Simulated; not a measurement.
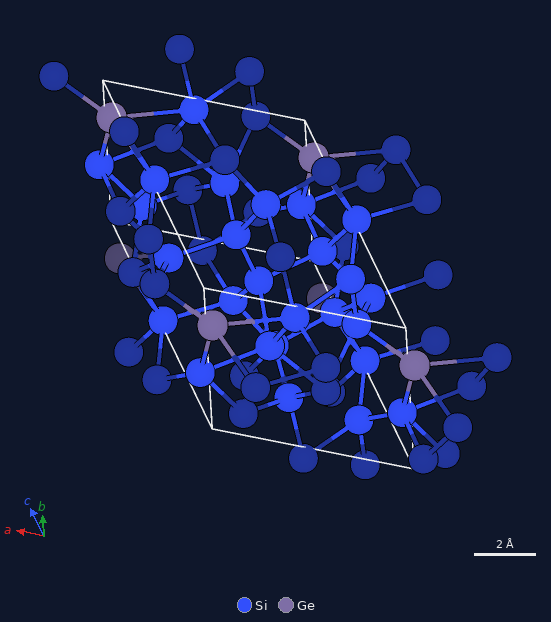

**Figure 1.** The starting structure (ball-and-stick view of the cell of the calculation, seen at an oblique angle; neighbours outside the cell are drawn fainter).

# Molecular dynamics, with input and output: GeSi16 (part 1 of 4)

- system: GeSi16 (defect cell, 17 atoms in the cell)
- method: DFT PBE, scalar-relativistic, plane waves, PAW, PAW set soft_1, no spin polarisation

It belongs to a series of runs on one base structure; here: dynamics from the last frame of the run before.

**What the program printed**
```
Warning: md: disabling space-group detection — thermal motion breaks the input geometry's symmetry, so no spatial operation reduces the k-mesh or symmetrises the density; time reversal is kept, so that k and −k are solved as one point where they differ and the mesh holds both, and exact exchange and, on two spinor components, a DFT+U term hold to it where the run has them: on two components no moment then forms, and a state that bears one, which a typed moment (crystal.atoms[].spin; refused beside efield: under a hybrid functional) reaches, can lie lower, under hf by electronvolts; crystal.symmetry.detect: false (a key that needs symmetry detection or time reversal refuses this as the deck is read) with time_reversal: false beside it drops time reversal too
Engine: dft, aarch64-unknown-linux-gnu
Pseudopotentials: kind: paw
Pseudopotential: Si, paw, valence charge 4, recommended cutoff 420 eV (normal), [file]
Pseudopotential: Ge, paw, valence charge 14, recommended cutoff 420 eV (normal), [file]
Functional definition: PBE
  parameter kappa = 0.804
  parameter beta = 0.06672455060314922
  exchange = pbe_x(kappa = kappa, mu = beta*pi^2/3)
  correlation = pbe_c(beta = beta)
Crystal: 17 atoms, lattice volume = 320.206 Å³
Basis set: ecut = 420 eV, 6231 PW (Γ), exchange–correlation on 108×108×108 points (8 copies of the dense FFT grid, shifted against one another)
Bands: 56, of which v1, the nominal top of the filled ones, is band 39 counted from 1 (38 counted from 0)
Symmetry: 1 space group operations
k-points: 8
Non-local potential: Si, projectors of the file, l = 0: 2, l = 1: 2, l = 2: 1
Non-local potential: Ge, projectors of the file, l = 0: 2, l = 1: 2, l = 2: 3, l = 3: 1
PAW form: soft (Blöchl's): semilocal exchange-correlation on the pseudo side does not see the compensation charge
PAW one-centre angular grid: Si, 110 points (default); XC on 64 Gauss nodes
PAW one-centre angular grid: Ge, 590 points (default); XC on 64 Gauss nodes
Initial density: superposition of atomic densities (chi_scale 0.1, normalization cell, long waves kept (reshape's long-wave potential 0.02 eV rms))
Initial wavefunctions: pseudopotential atomic-orbital guess
Functional: x = pbe(κ = 0.804, μ = 0.2195149727645171), c = pbe(β = 0.06672455060314922)
SCF iter   1: F=—  HF=-14462.929771 eV  |F-HF|=—  |Δ(HF+E_count)|=         —  Δρ=4.28e-2  dr2=6.64e0  ethr=3.10e-3  ⟨swp⟩=8.2  Hψ=2433  notcnv=0  defer=12
preconditioner: auto → Resta (q_TF=auto, 2.156 Å⁻¹)  ε∞=5.8  [insulator: Δε(μ)=0.180 eV  Ē_g=7.809 eV  σ=0.050 eV  W_gap=0.71  n_scr=58 (ndim 8)  ℏωp=17.1 eV  f_vac=0.000  D(μ)=2.20/eV (n_scr^D=8)  ε∞_Penn≈5.8]
SCF iter   2: F=—  HF=-14461.727378 eV  |F-HF|=—  |Δ(HF+E_count)|=    1.20e0  Δρ=2.42e-2  dr2=1.81e0  ethr=3.10e-3  ⟨swp⟩=3.9  Hψ=844  notcnv=0  defer=37
SCF iter   3: F=—  HF=-14461.333803 eV  |F-HF|=—  |Δ(HF+E_count)|=   3.94e-1  Δρ=3.65e-3  dr2=6.38e-2  ethr=2.32e-3  ⟨swp⟩=3.0  Hψ=808  notcnv=0  defer=37
SCF iter   4: F=—  HF=-14461.317529 eV  |F-HF|=—  |Δ(HF+E_count)|=   1.63e-2  Δρ=1.52e-3  dr2=1.03e-2  ethr=8.18e-5  ⟨swp⟩=2.9  Hψ=833  notcnv=0  defer=37
SCF iter   5: F=—  HF=-14461.316614 eV  |F-HF|=—  |Δ(HF+E_count)|=   9.16e-4  Δρ=5.99e-4  dr2=1.51e-3  ethr=1.32e-5  ⟨swp⟩=2.0  Hψ=723  notcnv=0  defer=37
SCF iter   6: F=—  HF=-14461.317877 eV  |F-HF|=—  |Δ(HF+E_count)|=   1.26e-3  Δρ=1.49e-4  dr2=1.25e-4  ethr=1.93e-6  ⟨swp⟩=2.5  Hψ=708  notcnv=0  defer=37
SCF iter   7: F=—  HF=-14461.317972 eV  |F-HF|=—  |Δ(HF+E_count)|=   9.56e-5  Δρ=3.20e-5  dr2=6.21e-6  ethr=1.60e-7  ⟨swp⟩=2.0  Hψ=678  notcnv=0  defer=37
SCF iter   8: F=—  HF=-14461.317926 eV  |F-HF|=—  |Δ(HF+E_count)|=   4.66e-5  Δρ=7.59e-6  dr2=3.25e-7  ethr=7.96e-9  ⟨swp⟩=2.0  Hψ=770  notcnv=0  defer=37
SCF iter   9: F=—  HF=-14461.317926 eV  |F-HF|=—  |Δ(HF+E_count)|=   2.24e-7  Δρ=2.46e-6  dr2=4.16e-8  ethr=4.16e-10  ⟨swp⟩=2.0  Hψ=638  notcnv=0  defer=37
SCF iter  10: F=-14461.317926 eV  HF=-14461.317926 eV  |F-HF|=2.49e-9  |Δ(HF+E_count)|=   1.70e-8  Δρ=6.43e-7  dr2=4.47e-9  ethr=2.18e-11  ⟨swp⟩=5.0  Hψ=1422  notcnv=0
SCF 1 converged in 10 iterations: F = -14461.317926 eV  dr2 = 4.47e-9
  greatest PAW one-centre occupation: 0.998 electrons in one spin orbital (limit 2), on the Ge atom at site 16 (counted from 0), in its partial waves of l = 2
md step     0: t =     0.00 fs  T =  1680.0 K  F+E_penalty+E_count = -14461.31792580 eV  E_kin = 3.474509 eV  conserved = -14457.84341703 eV  (10 SCF iters)
Initial density: handed on by an earlier stage of this run
Initial wavefunctions: those handed on with the density
iter 1 solved again at ethr=2.38e-5 eV; its pass at ethr=3.10e-3 eV (dr2=1.86e-2 eV) is discarded
SCF iter   1: F=—  HF=-14461.316172 eV  |F-HF|=—  |Δ(HF+E_count)|=         —  Δρ=2.03e-3  dr2=1.96e-2  ethr=2.38e-5  ⟨swp⟩=4.1  Hψ=2244  notcnv=0
preconditioner: auto → Resta (q_TF=auto, 2.156 Å⁻¹)  ε∞=5.9  [insulator: Δε(μ)=0.262 eV  Ē_g=7.697 eV  σ=0.050 eV  W_gap=0.86  n_scr=58 (ndim 8)  ℏωp=17.1 eV  f_vac=0.000  D(μ)=1.54/eV (n_scr^D=0)  ε∞_Penn≈5.9]
SCF iter   2: F=—  HF=-14461.312429 eV  |F-HF|=—  |Δ(HF+E_count)|=   3.74e-3  Δρ=1.07e-3  dr2=3.70e-3  ethr=2.38e-5  ⟨swp⟩=1.1  Hψ=449  notcnv=0
SCF iter   3: F=—  HF=-14461.311758 eV  |F-HF|=—  |Δ(HF+E_count)|=   6.71e-4  Δρ=1.98e-4  dr2=9.23e-5  ethr=4.74e-6  ⟨swp⟩=2.4  Hψ=643  notcnv=0
SCF iter   4: F=—  HF=-14461.311768 eV  |F-HF|=—  |Δ(HF+E_count)|=   1.00e-5  Δρ=4.60e-5  dr2=6.35e-6  ethr=1.18e-7  ⟨swp⟩=2.5  Hψ=715  notcnv=0
SCF iter   5: F=—  HF=-14461.311733 eV  |F-HF|=—  |Δ(HF+E_count)|=   3.53e-5  Δρ=1.73e-5  dr2=1.27e-6  ethr=8.15e-9  ⟨swp⟩=2.0  Hψ=766  notcnv=0
SCF iter   6: F=—  HF=-14461.311732 eV  |F-HF|=—  |Δ(HF+E_count)|=   1.17e-6  Δρ=5.02e-6  dr2=9.94e-8  ethr=1.63e-9  ⟨swp⟩=2.0  Hψ=761  notcnv=0
SCF iter   7: F=-14461.311732 eV  HF=-14461.311732 eV  |F-HF|=5.11e-9  |Δ(HF+E_count)|=   5.45e-8  Δρ=1.60e-6  dr2=1.18e-8  ethr=2.18e-11  ⟨swp⟩=5.0  Hψ=1416  notcnv=0
SCF 2 converged in 7 iterations: F = -14461.311732 eV  dr2 = 1.18e-8
md step     1: t =     2.00 fs  T =  1677.1 K  F+E_penalty+E_count = -14461.31173195 eV  E_kin = 3.468454 eV  conserved = -14457.84327832 eV  (7 SCF iters)
[... from here on the SCF iterations and repeated set-up lines of each step are left out, up to the last step ...]
md step     2: t =     4.00 fs  T =  1662.1 K  F+E_penalty+E_count = -14461.28042071 eV  E_kin = 3.437403 eV  conserved = -14457.84302605 eV  (7 SCF iters)
md step     3: t =     6.00 fs  T =  1636.5 K  F+E_penalty+E_count = -14461.22725810 eV  E_kin = 3.384644 eV  conserved = -14457.84266118 eV  (7 SCF iters)
md step     4: t =     8.00 fs  T =  1603.1 K  F+E_penalty+E_count = -14461.15754806 eV  E_kin = 3.315541 eV  conserved = -14457.84216384 eV  (7 SCF iters)
md step     5: t =    10.00 fs  T =  1565.4 K  F+E_penalty+E_count = -14461.07872166 eV  E_kin = 3.237552 eV  conserved = -14457.84155432 eV  (4 SCF iters)
md step     6: t =    12.00 fs  T =  1527.8 K  F+E_penalty+E_count = -14460.99983150 eV  E_kin = 3.159680 eV  conserved = -14457.84093259 eV  (3 SCF iters)
md step     7: t =    14.00 fs  T =  1494.5 K  F+E_penalty+E_count = -14460.92994628 eV  E_kin = 3.090882 eV  conserved = -14457.84046086 eV  (4 SCF iters)
md step     8: t =    16.00 fs  T =  1468.8 K  F+E_penalty+E_count = -14460.87575377 eV  E_kin = 3.037740 eV  conserved = -14457.84028472 eV  (4 SCF iters)
md step     9: t =    18.00 fs  T =  1451.8 K  F+E_penalty+E_count = -14460.83951341 eV  E_kin = 3.002518 eV  conserved = -14457.84043282 eV  (4 SCF iters)
md step    10: t =    20.00 fs  T =  1442.3 K  F+E_penalty+E_count = -14460.81867378 eV  E_kin = 2.982811 eV  conserved = -14457.84078650 eV  (8 SCF iters)
md step    11: t =    22.00 fs  T =  1437.6 K  F+E_penalty+E_count = -14460.80751352 eV  E_kin = 2.973101 eV  conserved = -14457.84115699 eV  (4 SCF iters)
md step    12: t =    24.00 fs  T =  1434.8 K  F+E_penalty+E_count = -14460.79978677 eV  E_kin = 2.967303 eV  conserved = -14457.84139684 eV  (3 SCF iters)
md step    13: t =    26.00 fs  T =  1431.6 K  F+E_penalty+E_count = -14460.79087850 eV  E_kin = 2.960854 eV  conserved = -14457.84145854 eV  (3 SCF iters)
md step    14: t =    28.00 fs  T =  1427.1 K  F+E_penalty+E_count = -14460.77858814 eV  E_kin = 2.951513 eV  conserved = -14457.84138796 eV  (3 SCF iters)
md step    15: t =    30.00 fs  T =  1421.0 K  F+E_penalty+E_count = -14460.76255794 eV  E_kin = 2.938826 eV  conserved = -14457.84128592 eV  (3 SCF iters)
md step    16: t =    32.00 fs  T =  1413.2 K  F+E_penalty+E_count = -14460.74290000 eV  E_kin = 2.922801 eV  conserved = -14457.84125989 eV  (4 SCF iters)
md step    17: t =    34.00 fs  T =  1403.4 K  F+E_penalty+E_count = -14460.71873249 eV  E_kin = 2.902496 eV  conserved = -14457.84137690 eV  (4 SCF iters)
md step    18: t =    36.00 fs  T =  1390.2 K  F+E_penalty+E_count = -14460.68728293 eV  E_kin = 2.875144 eV  conserved = -14457.84163665 eV  (4 SCF iters)
md step    19: t =    38.00 fs  T =  1371.4 K  F+E_penalty+E_count = -14460.64395064 eV  E_kin = 2.836213 eV  conserved = -14457.84197148 eV  (3 SCF iters)
md step    20: t =    40.00 fs  T =  1344.4 K  F+E_penalty+E_count = -14460.58332075 eV  E_kin = 2.780393 eV  conserved = -14457.84226992 eV  (7 SCF iters)
md step    21: t =    42.00 fs  T =  1307.1 K  F+E_penalty+E_count = -14460.50080716 eV  E_kin = 2.703215 eV  conserved = -14457.84240464 eV  (4 SCF iters)
md step    22: t =    44.00 fs  T =  1258.6 K  F+E_penalty+E_count = -14460.39456508 eV  E_kin = 2.602961 eV  conserved = -14457.84223067 eV  (4 SCF iters)
md step    23: t =    46.00 fs  T =  1200.3 K  F+E_penalty+E_count = -14460.26737965 eV  E_kin = 2.482454 eV  conserved = -14457.84168683 eV  (5 SCF iters)
md step    24: t =    48.00 fs  T =  1135.9 K  F+E_penalty+E_count = -14460.12706482 eV  E_kin = 2.349252 eV  conserved = -14457.84101354 eV  (4 SCF iters)
md step    25: t =    50.00 fs  T =  1070.2 K  F+E_penalty+E_count = -14459.98384823 eV  E_kin = 2.213392 eV  conserved = -14457.84039153 eV  (6 SCF iters)
md step    26: t =    52.00 fs  T =  1008.3 K  F+E_penalty+E_count = -14459.84808248 eV  E_kin = 2.085265 eV  conserved = -14457.83978966 eV  (6 SCF iters)
md step    27: t =    54.00 fs  T =   954.9 K  F+E_penalty+E_count = -14459.72986725 eV  E_kin = 1.974968 eV  conserved = -14457.83924035 eV  (5 SCF iters)
md step    28: t =    56.00 fs  T =   914.5 K  F+E_penalty+E_count = -14459.63809471 eV  E_kin = 1.891327 eV  conserved = -14457.83887480 eV  (4 SCF iters)
md step    29: t =    58.00 fs  T =   889.8 K  F+E_penalty+E_count = -14459.57856256 eV  E_kin = 1.840158 eV  conserved = -14457.83877511 eV  (4 SCF iters)
md step    30: t =    60.00 fs  T =   881.5 K  F+E_penalty+E_count = -14459.55280633 eV  E_kin = 1.823163 eV  conserved = -14457.83891543 eV  (7 SCF iters)
md step    31: t =    62.00 fs  T =   888.8 K  F+E_penalty+E_count = -14459.55844600 eV  E_kin = 1.838219 eV  conserved = -14457.83920194 eV  (4 SCF iters)
md step    32: t =    64.00 fs  T =   909.4 K  F+E_penalty+E_count = -14459.59057257 eV  E_kin = 1.880692 eV  conserved = -14457.83953620 eV  (3 SCF iters)
md step    33: t =    66.00 fs  T =   940.4 K  F+E_penalty+E_count = -14459.64325866 eV  E_kin = 1.944884 eV  conserved = -14457.83985865 eV  (4 SCF iters)
md step    34: t =    68.00 fs  T =   979.1 K  F+E_penalty+E_count = -14459.71054397 eV  E_kin = 2.025003 eV  conserved = -14457.84015537 eV  (4 SCF iters)
md step    35: t =    70.00 fs  T =  1022.9 K  F+E_penalty+E_count = -14459.78677655 eV  E_kin = 2.115511 eV  conserved = -14457.84044021 eV  (3 SCF iters)
md step    36: t =    72.00 fs  T =  1069.1 K  F+E_penalty+E_count = -14459.86651671 eV  E_kin = 2.211040 eV  conserved = -14457.84073664 eV  (4 SCF iters)
md step    37: t =    74.00 fs  T =  1115.1 K  F+E_penalty+E_count = -14459.94427516 eV  E_kin = 2.306144 eV  conserved = -14457.84105307 eV  (4 SCF iters)
md step    38: t =    76.00 fs  T =  1158.1 K  F+E_penalty+E_count = -14460.01442560 eV  E_kin = 2.395233 eV  conserved = -14457.84135656 eV  (4 SCF iters)
md step    39: t =    78.00 fs  T =  1195.7 K  F+E_penalty+E_count = -14460.07157984 eV  E_kin = 2.472915 eV  conserved = -14457.84160187 eV  (4 SCF iters)
md step    40: t =    80.00 fs  T =  1225.5 K  F+E_penalty+E_count = -14460.11115200 eV  E_kin = 2.534519 eV  conserved = -14457.84176937 eV  (8 SCF iters)
md step    41: t =    82.00 fs  T =  1245.8 K  F+E_penalty+E_count = -14460.12970551 eV  E_kin = 2.576465 eV  conserved = -14457.84184787 eV  (4 SCF iters)
md step    42: t =    84.00 fs  T =  1255.4 K  F+E_penalty+E_count = -14460.12513554 eV  E_kin = 2.596439 eV  conserved = -14457.84185734 eV  (4 SCF iters)
md step    43: t =    86.00 fs  T =  1253.9 K  F+E_penalty+E_count = -14460.09653838 eV  E_kin = 2.593271 eV  conserved = -14457.84184627 eV  (5 SCF iters)
md step    44: t =    88.00 fs  T =  1241.2 K  F+E_penalty+E_count = -14460.04405204 eV  E_kin = 2.566949 eV  conserved = -14457.84173059 eV  (5 SCF iters)
md step    45: t =    90.00 fs  T =  1218.4 K  F+E_penalty+E_count = -14459.97007886 eV  E_kin = 2.519819 eV  conserved = -14457.84133546 eV  (5 SCF iters)
md step    46: t =    92.00 fs  T =  1188.7 K  F+E_penalty+E_count = -14459.88135518 eV  E_kin = 2.458482 eV  conserved = -14457.84060061 eV  (5 SCF iters)
md step    47: t =    94.00 fs  T =  1157.7 K  F+E_penalty+E_count = -14459.78954651 eV  E_kin = 2.394369 eV  conserved = -14457.83965259 eV  (4 SCF iters)
md step    48: t =    96.00 fs  T =  1132.4 K  F+E_penalty+E_count = -14459.70931812 eV  E_kin = 2.341907 eV  conserved = -14457.83875582 eV  (4 SCF iters)
md step    49: t =    98.00 fs  T =  1119.2 K  F+E_penalty+E_count = -14459.65440843 eV  E_kin = 2.314708 eV  conserved = -14457.83822022 eV  (4 SCF iters)
md step    50: t =   100.00 fs  T =  1122.3 K  F+E_penalty+E_count = -14459.63306631 eV  E_kin = 2.321110 eV  conserved = -14457.83827207 eV  (7 SCF iters)
md step    51: t =   102.00 fs  T =  1141.5 K  F+E_penalty+E_count = -14459.64473067 eV  E_kin = 2.360898 eV  conserved = -14457.83893324 eV  (4 SCF iters)
md step    52: t =   104.00 fs  T =  1172.5 K  F+E_penalty+E_count = -14459.67963134 eV  E_kin = 2.424828 eV  conserved = -14457.83999587 eV  (4 SCF iters)
md step    53: t =   106.00 fs  T =  1207.5 K  F+E_penalty+E_count = -14459.72173187 eV  E_kin = 2.497376 eV  conserved = -14457.84110805 eV  (4 SCF iters)
md step    54: t =   108.00 fs  T =  1238.6 K  F+E_penalty+E_count = -14459.75384081 eV  E_kin = 2.561640 eV  conserved = -14457.84192135 eV  (4 SCF iters)
md step    55: t =   110.00 fs  T =  1259.3 K  F+E_penalty+E_count = -14459.76279849 eV  E_kin = 2.604413 eV  conserved = -14457.84222090 eV  (3 SCF iters)
md step    56: t =   112.00 fs  T =  1266.6 K  F+E_penalty+E_count = -14459.74283090 eV  E_kin = 2.619549 eV  conserved = -14457.84198154 eV  (4 SCF iters)
md step    57: t =   114.00 fs  T =  1261.4 K  F+E_penalty+E_count = -14459.69614625 eV  E_kin = 2.608679 eV  conserved = -14457.84134824 eV  (4 SCF iters)
md step    58: t =   116.00 fs  T =  1247.2 K  F+E_penalty+E_count = -14459.63100782 eV  E_kin = 2.579465 eV  conserved = -14457.84055691 eV  (4 SCF iters)
md step    59: t =   118.00 fs  T =  1229.3 K  F+E_penalty+E_count = -14459.55838789 eV  E_kin = 2.542415 eV  conserved = -14457.83983246 eV  (4 SCF iters)
md step    60: t =   120.00 fs  T =  1212.5 K  F+E_penalty+E_count = -14459.48866438 eV  E_kin = 2.507679 eV  conserved = -14457.83930609 eV  (7 SCF iters)
md step    61: t =   122.00 fs  T =  1200.6 K  F+E_penalty+E_count = -14459.42956380 eV  E_kin = 2.482990 eV  conserved = -14457.83899442 eV  (4 SCF iters)
md step    62: t =   124.00 fs  T =  1195.8 K  F+E_penalty+E_count = -14459.38577781 eV  E_kin = 2.473209 eV  conserved = -14457.83883055 eV  (4 SCF iters)
md step    63: t =   126.00 fs  T =  1199.6 K  F+E_penalty+E_count = -14459.35974916 eV  E_kin = 2.480990 eV  conserved = -14457.83874896 eV  (4 SCF iters)
md step    64: t =   128.00 fs  T =  1212.4 K  F+E_penalty+E_count = -14459.35237893 eV  E_kin = 2.507340 eV  conserved = -14457.83880253 eV  (4 SCF iters)
md step    65: t =   130.00 fs  T =  1233.5 K  F+E_penalty+E_count = -14459.36240818 eV  E_kin = 2.551019 eV  conserved = -14457.83911362 eV  (5 SCF iters)
md step    66: t =   132.00 fs  T =  1260.7 K  F+E_penalty+E_count = -14459.38509304 eV  E_kin = 2.607374 eV  conserved = -14457.83967445 eV  (5 SCF iters)
md step    67: t =   134.00 fs  T =  1290.3 K  F+E_penalty+E_count = -14459.41243860 eV  E_kin = 2.668615 eV  conserved = -14457.84026770 eV  (4 SCF iters)
md step    68: t =   136.00 fs  T =  1318.3 K  F+E_penalty+E_count = -14459.43600965 eV  E_kin = 2.726486 eV  conserved = -14457.84058446 eV  (5 SCF iters)
md step    69: t =   138.00 fs  T =  1342.3 K  F+E_penalty+E_count = -14459.45096040 eV  E_kin = 2.776112 eV  conserved = -14457.84044514 eV  (5 SCF iters)
md step    70: t =   140.00 fs  T =  1362.7 K  F+E_penalty+E_count = -14459.45846682 eV  E_kin = 2.818321 eV  conserved = -14457.83997678 eV  (8 SCF iters)
md step    71: t =   142.00 fs  T =  1382.4 K  F+E_penalty+E_count = -14459.46473214 eV  E_kin = 2.858981 eV  conserved = -14457.83934706 eV  (5 SCF iters)
```

Cost: the PBE dynamics run behind this (17 atoms in its input) took 24 min (wall time) on one thread of Arm Neoverse V1, with a peak memory of 0.64 GiB. Launch command: `dft run input.yaml --threads 1 --pin off --max-ram 3072MiB --backend cpu --events-out ev --progress --plain --runs-dir out`. The host was shared, and the program was a development build.
